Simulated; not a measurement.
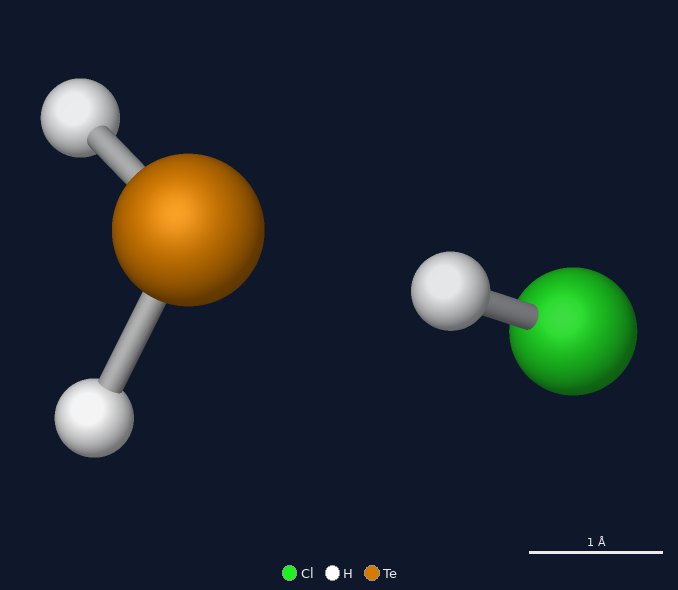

Figure made from data computed with an electronic-structure code.

Ball-and-stick drawing of a structure.

Identify the structure.

Formula ClH3Te. As SMILES it reads `Cl.[TeH2]`. Judged by distances it falls into 2 fragments: HCl, H2Te. Coordination: 1 Te bent.

The run behind this (5 atoms in its input) took 22 s (wall time) on 2 threads of Arm Neoverse V2. The host was shared, and the program was a development build.
